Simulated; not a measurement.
**Run report: C2F3 (charge +1), geometry relaxation**

The run: geometry relaxation of C2F3, charge +1. Method and program: HF/6-31G*, UHF.

The geometry was optimised with HF/6-31G*. Figures and captions count atoms from 1; the log counts them from 0 in places.

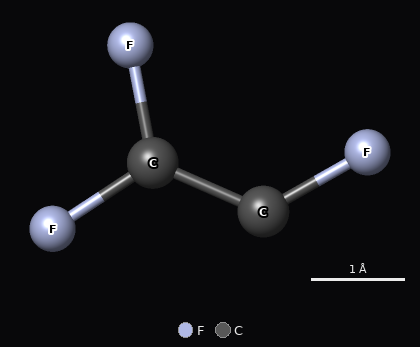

The input geometry (ball-and-stick view, seen on its broad side). Bond lengths as drawn: C–C 1.32 Å and C–F 1.30 Å.

Input:
```yaml
crystal:
  periodic: [false, false, false]
  atoms:
    - {symbol: F, position_ang: [0.556779, -1.043995, 1.483791]}
    - {symbol: C, position_ang: [0.518085, 0.057769, 0.792569]}
    - {symbol: C, position_ang: [-0.124987, 0.250752, -0.342437]}
    - {symbol: F, position_ang: [-0.835344, -0.653512, -0.957794]}
    - {symbol: F, position_ang: [-0.114533, 1.388986, -0.976119]}
basis:
  gaussian:
    orbitals: "6-31G*"
total_charge: 1
magnetization:
  spin_polarized: true
hamiltonian:
  xc: hf
relax: {}
```

Run on 1 thread of Arm Neoverse V2, 112 GiB of memory available, shared host.

Run as:
```bash
dft run input.yaml --threads 1 --pin off --max-ram 3480MiB --events-out events.jsonl --progress --plain --runs-dir runs
```

The program's output:
```
The last accepted step is kept in runs//last_step.txt (removed where the run ends without a failure and the disk answers)
Functional definition: HF
  name "HF"
  exchange = exact_x
  correlation = 0
735 factors; integrals over basis functions are off by at most 1.5e-4 eV
mean field evaluation 1: about -10157.1895 eV, gradient 3.8e1 eV
mean field evaluation 2: about -10157.2630 eV, gradient 3.8e1 eV
mean field evaluation 4: about -10162.7058 eV, gradient 3.2e0 eV
mean field evaluation 8: about -10162.8054 eV, gradient 2.0e-1 eV
mean field evaluation 16: about -10162.8061 eV, gradient 7.3e-4 eV
mean field evaluation 32: about -10164.8057 eV, gradient 2.8e-1 eV
mean field evaluation 64: about -10164.5789 eV, gradient 7.0e-1 eV
mean field evaluation 96: about -10164.4845 eV, gradient 6.3e-1 eV
mean field evaluation 128: about -10162.8061 eV, gradient 4.0e-4 eV
mean field -10164.81307661 eV, -373.5499906078 hartree, gradient 2.5e-5 eV, S^2 1.008811; 4 other end points of the search recorded, 0 dependent functions left out
the calculation of the forces begins
reference -10164.81307661 eV, -373.5499906078 hartree; 19, 19 occupied and 56, 56 virtual orbitals, 735 factors
relax step   1: F+E_penalty+E_count = -10164.81307661 eV  Δ(F+E_penalty+E_count) = +0.000e0 eV  max|allowed force component| = 7.620e0 eV/Å  Δτ_max = 0.0000 Å  (367 SCF iters, accepted)
these checks for a lower state are left out or cut short: starts, cluster_reference, orbital_swaps, neighbouring_geometries, increment
735 factors; integrals over basis functions are off by at most 1.6e-4 eV
mean field -10165.30159771 eV, -373.5679434269 hartree, gradient 3.4e-5 eV, S^2 1.008145; 0 other end points of the search recorded, 0 dependent functions left out
the calculation of the forces begins
reference -10165.30159771 eV, -373.5679434269 hartree; 19, 19 occupied and 56, 56 virtual orbitals, 735 factors
relax step   2: F+E_penalty+E_count = -10165.30159771 eV  Δ(F+E_penalty+E_count) = -4.885e-1 eV  max|allowed force component| = 2.370e0 eV/Å  Δτ_max = 0.0319 Å  (54 SCF iters, accepted)
these checks for a lower state are left out or cut short: starts, cluster_reference, orbital_swaps, neighbouring_geometries, increment
735 factors; integrals over basis functions are off by at most 1.5e-4 eV
mean field evaluation 160: about -10165.3524 eV, gradient 5.1e-5 eV
mean field -10165.35236417 eV, -373.5698090599 hartree, gradient 1.9e-5 eV, S^2 1.007967; 0 other end points of the search recorded, 0 dependent functions left out
the calculation of the forces begins
reference -10165.35236417 eV, -373.5698090599 hartree; 19, 19 occupied and 56, 56 virtual orbitals, 735 factors
relax step   3: F+E_penalty+E_count = -10165.35236417 eV  Δ(F+E_penalty+E_count) = -5.077e-2 eV  max|allowed force component| = 2.889e-1 eV/Å  Δτ_max = 0.0187 Å  (61 SCF iters, accepted)
these checks for a lower state are left out or cut short: starts, cluster_reference, orbital_swaps, neighbouring_geometries, increment
735 factors; integrals over basis functions are off by at most 1.5e-4 eV
mean field -10165.35480817 eV, -373.5698988753 hartree, gradient 1.8e-5 eV, S^2 1.007974; 0 other end points of the search recorded, 0 dependent functions left out
the calculation of the forces begins
reference -10165.35480817 eV, -373.5698988753 hartree; 19, 19 occupied and 56, 56 virtual orbitals, 735 factors
relax step   4: F+E_penalty+E_count = -10165.35480817 eV  Δ(F+E_penalty+E_count) = -2.444e-3 eV  max|allowed force component| = 1.974e-1 eV/Å  Δτ_max = 0.0135 Å  (63 SCF iters, accepted)
these checks for a lower state are left out or cut short: starts, cluster_reference, orbital_swaps, neighbouring_geometries, increment
735 factors; integrals over basis functions are off by at most 1.5e-4 eV
mean field -10165.35553007 eV, -373.5699254046 hartree, gradient 1.4e-5 eV, S^2 1.007965; 0 other end points of the search recorded, 0 dependent functions left out
the calculation of the forces begins
reference -10165.35553007 eV, -373.5699254046 hartree; 19, 19 occupied and 56, 56 virtual orbitals, 735 factors
relax step   5: F+E_penalty+E_count = -10165.35553007 eV  Δ(F+E_penalty+E_count) = -7.219e-4 eV  max|allowed force component| = 1.867e-2 eV/Å  Δτ_max = 0.0034 Å  (54 SCF iters, accepted)
these checks for a lower state are left out or cut short: starts, cluster_reference, orbital_swaps, neighbouring_geometries, increment
735 factors; integrals over basis functions are off by at most 1.5e-4 eV
mean field -10165.35553897 eV, -373.5699257316 hartree, gradient 1.2e-5 eV, S^2 1.007963; 0 other end points of the search recorded, 0 dependent functions left out
the calculation of the forces begins
reference -10165.35553897 eV, -373.5699257316 hartree; 19, 19 occupied and 56, 56 virtual orbitals, 735 factors
relax step   6: F+E_penalty+E_count = -10165.35553897 eV  Δ(F+E_penalty+E_count) = -8.898e-6 eV  max|allowed force component| = 4.912e-3 eV/Å  Δτ_max = 0.0007 Å  (50 SCF iters, accepted)
735 factors; integrals over basis functions are off by at most 1.5e-4 eV
mean field evaluation 192: about -10162.9388 eV, gradient 1.2e0 eV
mean field evaluation 224: about -10165.0861 eV, gradient 2.1e0 eV
mean field evaluation 256: about -10165.0820 eV, gradient 4.4e-1 eV
mean field evaluation 288: about -10162.9559 eV, gradient 3.6e-1 eV
mean field evaluation 320: about -10162.9601 eV, gradient 4.7e-5 eV
```

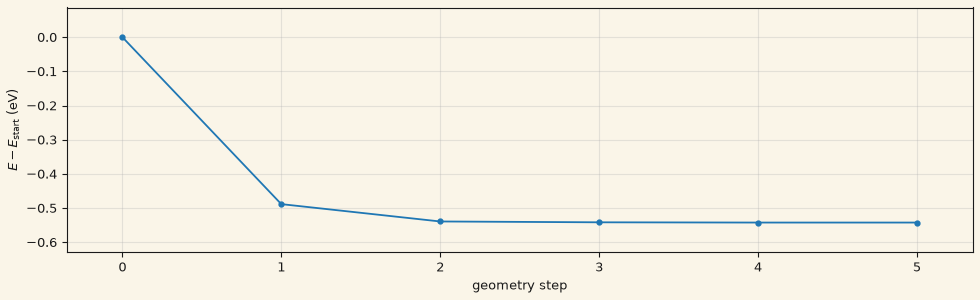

Progress of the relaxation, step by step (the first geometry is step 0 here and step 1 in the log).

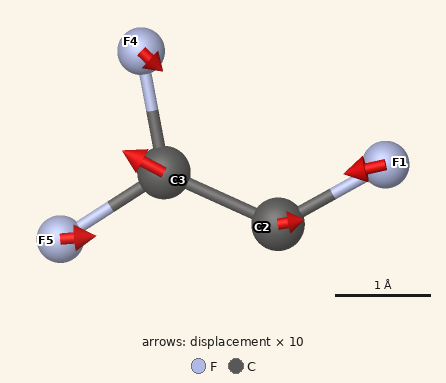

The starting structure with the displacements as red arrows, magnified 10 times (ball-and-stick view, seen at a tilt). The two geometries are laid on each other by the best rigid fit. Over 5 geometry steps the energy falls by 0.542 eV. Largest force component: 7.6 eV/Å at the start, 0.0049 eV/Å at the end. The atom that moves furthest after the best rigid fit is C3 (0.050 Å). By element the largest moves are C 0.050 Å, F 0.046 Å. Distances before and after: C2–C3 1.319 → 1.392 Å, F1–C2 1.301 → 1.230 Å, C3–F4 1.304 → 1.249 Å. Among the angles that change: F4–C3–F5 112.4° → 117.9°, C2–C3–F4 124.8° → 121.6°, C2–C3–F5 122.9° → 120.6°. (Atoms are counted from 1 in the order of the input.)

```
mean field -10165.35553897 eV, -373.5699257316 hartree, gradient 1.2e-5 eV, S^2 1.007963; 5 other end points of the search recorded, 0 dependent functions left out
the calculation of the forces begins
reference -10165.35553897 eV, -373.5699257316 hartree; 19, 19 occupied and 56, 56 virtual orbitals, 735 factors
Total energy: -10165.35553897 eV, -373.5699257316 hartree
Atom 0 at     0.547823    -1.012269     1.451403 Å, force    -0.000735     0.001510    -0.002370 eV/Å
Atom 1 at     0.524357     0.039193     0.813204 Å, force     0.000429    -0.002357     0.002009 eV/Å
Atom 2 at    -0.150353     0.255231    -0.385553 Å, force     0.001555     0.004912     0.001187 eV/Å
Atom 3 at    -0.817409    -0.648344    -0.932123 Å, force    -0.000728    -0.002300    -0.000271 eV/Å
Atom 4 at    -0.104418     1.366189    -0.946921 Å, force    -0.000522    -0.001766    -0.000555 eV/Å
Dipole moment:     0.199916     0.118538     0.250731 e Å
```

Trajectory as extended XYZ (Å, eV, eV/Å), 6 frames, from step=1 to step=6:
```
5
Properties=species:S:1:pos:R:3:forces:R:3 step=1 energy=-10164.81308
F     0.5568   -1.0440    1.4838   -0.1412   3.6153  -2.2909
C     0.5181    0.0578    0.7926    2.1929  -4.2269   5.9097
C    -0.1250    0.2508   -0.3424   -4.2594   1.4577  -7.6205
F    -0.8353   -0.6535   -0.9578    1.8802   1.8112   1.9615
F    -0.1145    1.3890   -0.9761    0.3275  -2.6573   2.0402
5
Properties=species:S:1:pos:R:3:forces:R:3 step=2 energy=-10165.30160
F     0.5550   -1.0204    1.4674   -0.0414   1.1196  -0.7057
C     0.5249    0.0420    0.8125    0.4566  -1.2660   1.4510
C    -0.1418    0.2511   -0.3695   -1.3017   0.5175  -2.3698
F    -0.8265   -0.6407   -0.9511    0.6833   0.4896   0.8090
F    -0.1115    1.3681   -0.9593    0.2032  -0.8608   0.8155
5
Properties=species:S:1:pos:R:3:forces:R:3 step=3 energy=-10165.35236
F     0.5508   -1.0083    1.4538    0.0057  -0.2889   0.1742
C     0.5241    0.0368    0.8141    0.0496   0.2438  -0.0603
C    -0.1494    0.2521   -0.3821   -0.0744   0.0654  -0.1563
F    -0.8188   -0.6399   -0.9392   -0.0709  -0.2586   0.0348
F    -0.1066    1.3592   -0.9466    0.0901   0.2383   0.0076
5
Properties=species:S:1:pos:R:3:forces:R:3 step=4 energy=-10165.35481
F     0.5481   -1.0095    1.4503   -0.0037  -0.1927   0.1041
C     0.5226    0.0377    0.8112    0.0340   0.1974  -0.0586
C    -0.1514    0.2548   -0.3869    0.0650  -0.0045   0.1063
F    -0.8170   -0.6501   -0.9306   -0.0596  -0.0188  -0.0843
F    -0.1023    1.3671   -0.9440   -0.0356   0.0185  -0.0674
5
Properties=species:S:1:pos:R:3:forces:R:3 step=5 energy=-10165.35553
F     0.5481   -1.0121    1.4516   -0.0001  -0.0057   0.0034
C     0.5245    0.0392    0.8134   -0.0110   0.0021  -0.0187
C    -0.1506    0.2551   -0.3856    0.0046   0.0014   0.0054
F    -0.8178   -0.6484   -0.9327    0.0093   0.0091   0.0099
F    -0.1042    1.3662   -0.9467   -0.0028  -0.0068   0.0000
5
Properties=species:S:1:pos:R:3:forces:R:3 step=6 energy=-10165.35554
F     0.5478   -1.0123    1.4514   -0.0007   0.0015  -0.0024
C     0.5244    0.0392    0.8132    0.0004  -0.0024   0.0020
C    -0.1504    0.2552   -0.3856    0.0016   0.0049   0.0012
F    -0.8174   -0.6483   -0.9321   -0.0007  -0.0023  -0.0003
F    -0.1044    1.3662   -0.9469   -0.0005  -0.0018  -0.0006
```

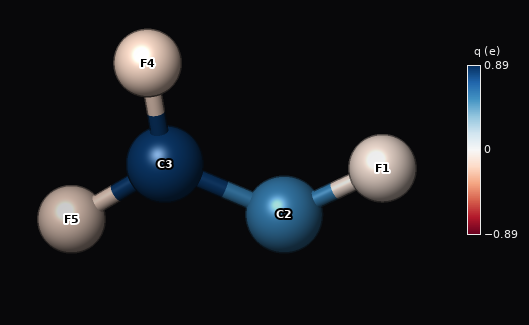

Mulliken charges, as the colour of each atom (ball-and-stick view, seen at a tilt; atoms are numbered from 1 in the order of the input). By element: F −0.16 to −0.11 and C +0.58 to +0.85 e.

Key numbers:

| quantity | value |
| --- | --- |
| outcome | converged |
| total energy | −373.569926 hartree |
| basis functions | 75 |
| largest force | 0.005 eV/Å |
| ⟨S²⟩ | 1.008 |
| SCF solution under orbital rotations | stable |
| wall time | 14 s |
| peak memory | 0.16 GiB |

Notes:

⟨S²⟩ is 1.01 against 0.00 for a pure state: the solution is spin-contaminated.
